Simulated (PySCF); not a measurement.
# C₄H₉FSi (SMILES FCC1C[SiH2]C1): what the fields show

Input file:

```
{"job": {"xc": "WP04", "basis": "pcSseg-1", "solvent": "acetone", "kind": "nmr", "pop": true}, "charge": 0, "multiplicity": 1}
F      2.695723     0.718580     0.012141
C      1.771219    -0.195489     0.464928
C      0.481305    -0.106549    -0.329060
C     -0.571093    -1.138967     0.128053
Si    -1.918931     0.216910     0.215251
C     -0.313838     1.199893    -0.107422
H      2.234995    -1.183464     0.363157
H      1.603162     0.028391     1.524423
H      0.720088    -0.233241    -1.387158
H     -0.312293    -1.571501     1.093296
H     -0.705490    -1.962557    -0.568493
H     -2.885272     0.203328    -0.882077
H     -2.578271     0.402809     1.507099
H      0.057451     1.754235     0.752906
H     -0.283168     1.875611    -0.958298
```

Run with:

```sh
OMP_NUM_THREADS=1 python ens_run.py task.json out
```

Geometry: GFN2-xTB.

Theory: WP04/pcSseg-1, SCF density, in a acetone solvent model, non-relativistic (PySCF 2.14.0).

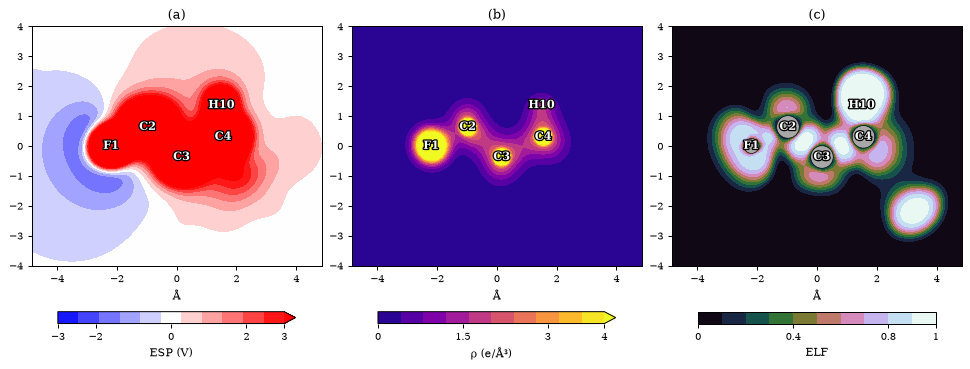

Figure 1. (a) molecular electrostatic potential; (b) electron density; (c) ELF on the plane of atoms F1, C2 and C3. Grey discs cover the atomic cores in the ELF map.

> Interpret the plot.

The section cuts through F, C and H sites. C–F (1.38 Å): ρ at the midpoint is about 2.1 e/Å³, with its minimum of 1.6 e/Å³ about 0.5 Å from C; the ELF peaks at about 0.85 between the atoms; a shared but strongly polarised pair. C–C (1.52 Å): the density is about 1.7 e/Å³ at the midpoint; the ELF peaks at about 0.95 between the atoms: a covalent bond. C–H (1.09 Å): ρ at the midpoint is about 2 e/Å³; the ELF climbs to about 1 towards the hydrogen, as it does in any bond to H; an ordinary covalent bond to hydrogen. The ELF also peaks beside F1, away from the bonds: lone-pair regions. In this plane, outside the dense part of the molecule, the potential is most negative (−1.7 V) near F1.

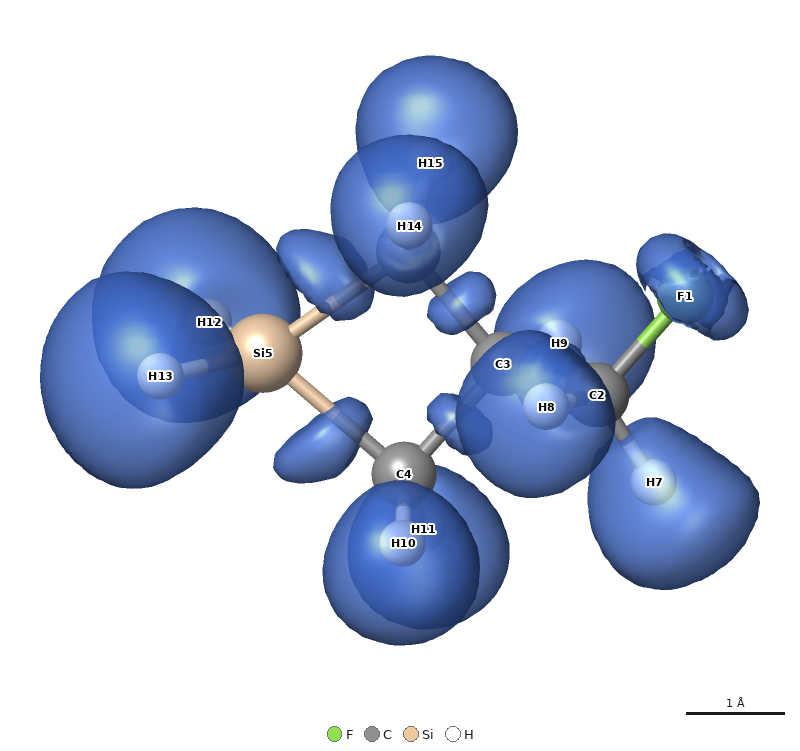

Figure 2. Isosurface of the electron localisation function at 0.85 (blue), seen at a tilt. Core shells and regions of very low density are left out.

> What do the ELF domains correspond to?

The ELF exceeds this value in three regions between bonded C–C atoms (shared pairs), two regions between bonded C–Si atoms (shared pairs), nine regions around hydrogen nuclei and one region wrapped around F (its lone pairs, merged into a ring or cap).

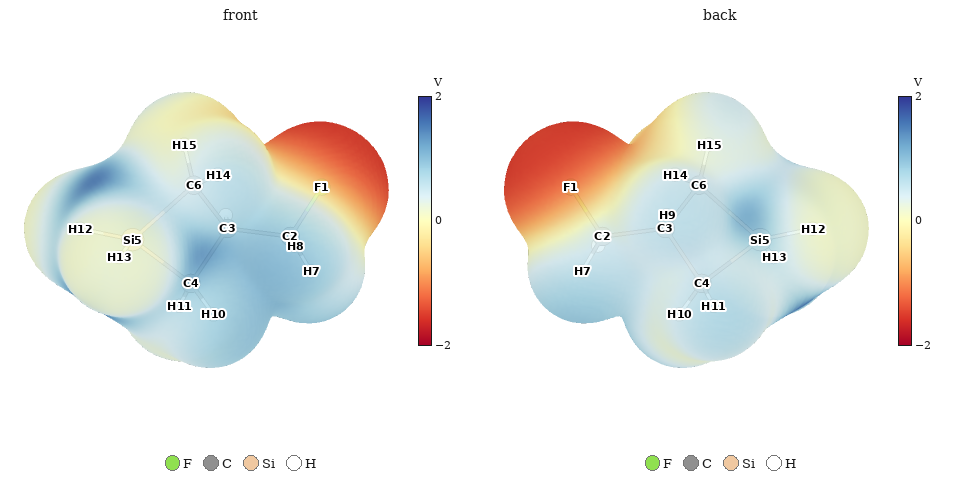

Figure 3. The molecular electrostatic potential painted on the density surface at 0.002 e/bohr³, seen from the front and from behind; the colour scale runs from red (negative) to blue (positive).

> Describe the electrostatic potential map.

The most negative region (about −1.5 V) lies over F1, the most positive (about +1.5 V) over Si5.

> How polar is the molecule by this calculation?

Its dipole moment is 2.45 D.

Run time: the WP04/pcSseg-1 NMR shielding run behind this (15 atoms in its input) took 23 s on one thread of Arm Neoverse V1, with a peak memory of 0.82 GiB. The host was shared, so the time is rough.
